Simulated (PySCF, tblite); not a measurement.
# C7H9ClF2O: geometry, infrared bands and NMR shifts

What infrared bands and NMR shifts should C7H9ClF2O (`C=C[C@](CC)(C(=O)Cl)C(F)F`) show?

The runs use tblite 0.8.0 and PySCF 2.14.0, with density-fitted response routines of our own; the level of theory stands in each step. All values are computed, except where a source is named. Atoms are numbered from 0 throughout.

## Step 1: Starting geometry

20 atoms, charge 0, multiplicity 1; geometry from: force field or distance geometry start.

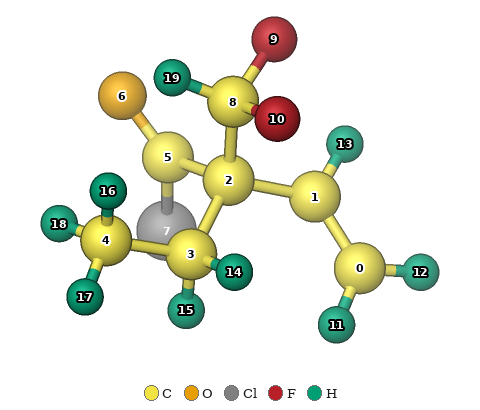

The starting geometry (carbon yellow, oxygen amber, chlorine grey, fluorine red, hydrogen teal), atoms numbered.

## Step 2: Relaxing the molecule with GFN2-xTB

The job: settings as JSON, then the geometry in Å.

```
{"job": {"kind": "relax", "xc": "GFN2-xTB", "basis": "xTB"}, "charge": 0, "multiplicity": 1}
C      1.438100    -1.433200     1.658600
C      0.839500    -1.459400     0.443300
C     -0.007700    -0.382100    -0.212800
C     -0.114600     0.937000     0.611600
C     -0.921300     2.057100    -0.009000
C     -1.439100    -0.933600    -0.457000
O     -1.999700    -0.830200    -1.545100
Cl    -2.190500    -1.612500     0.972200
C      0.569100    -0.081600    -1.608500
F      0.812700    -1.234200    -2.279700
F      1.761800     0.549900    -1.486900
H      1.351300    -0.587800     2.336500
H      2.013700    -2.274800     2.016100
H      0.996900    -2.369900    -0.144300
H      0.892200     1.322800     0.819600
H     -0.563200     0.721000     1.612600
H     -0.457900     2.414800    -0.939900
H     -0.967300     2.906000     0.669400
H     -1.948300     1.755000    -0.224800
H     -0.070800     0.546100    -2.234900
```

Run with:

```
OMP_NUM_THREADS=1 python probes_run.py task.json out
```

One launch serves the whole session: the jobs run in the order shown.

**Question.** This job is followed by: GFN2-xTB harmonic vibrations, gas phase; GIAO PBE0/pcSseg-1 NMR shielding, non-relativistic, gas phase. What will the session give for the following? strongest single infrared mode (GFN2-xTB); zero-point energy (GFN2-xTB); 13C shifts against TMS (PBE0/pcSseg-1); 1H shifts against TMS (PBE0/pcSseg-1, means over atoms taken as alike); 17O shifts against H2O (PBE0/pcSseg-1); 35Cl shifts against HCl (PBE0/pcSseg-1); 19F shifts against CFCl3 (PBE0/pcSseg-1); surface potential, least and greatest.

**Answer**, as computed:

| quantity | value |
| --- | --- |
| strongest single infrared mode (GFN2-xTB) | 1819 cm⁻¹, 387 km/mol |
| zero-point energy (GFN2-xTB) | 92.0 kcal/mol |
| 13C shifts against TMS (PBE0/pcSseg-1) | 186.6, 141.9, 129.7, 120.8, 67.5, 27.3, 10.0 ppm |
| 1H shifts against TMS (PBE0/pcSseg-1, means over atoms taken as alike) | 6.60, 6.51, 6.06, 5.90, 2.19, 2.04, 1.04 ppm |
| 17O shifts against H2O (PBE0/pcSseg-1) | 604.8 ppm |
| 35Cl shifts against HCl (PBE0/pcSseg-1) | 449 ppm |
| 19F shifts against CFCl3 (PBE0/pcSseg-1) | -152.8, -153.2 ppm |
| surface potential, least and greatest | -1.10 V and 1.15 V |

**Reading.** Over 47 steps the energy fell by 0.238 eV; of the close pairs, C5–O6 changed most, 1.228 to 1.185 Å. All 54 modes are real, so the xTB geometry is a minimum. The strongest single mode, at 1819 cm⁻¹, moves mainly C5 and O6. GFN2-xTB is a fitted tight-binding method: band positions and strengths are rough. Its intensities can rank the bands wrongly. H19 (hydrogen on an sp3 CH bonded to 2 F) lies farthest downfield among hydrogen, at 6.60 ppm; its carbon carries F, hence the downfield position. At PBE0/pcSseg-1: The largest span, 939 ppm, is at O6, where the paramagnetic term is -666 ppm. At PBE0/pcSseg-1, counted by nearest atom on the grid, the HOMO lies on C0, C1 about 29 % each; Cl7 13 %, the LUMO on C5 42 %; O6 27 %.

Wall-clock times with 20 atoms in the input: PBE0/pcSseg-1 NMR shielding in PySCF, 71 s, on one thread of Arm Neoverse V1. The times give a sense of scale. The hosts were shared, so the times are rough.
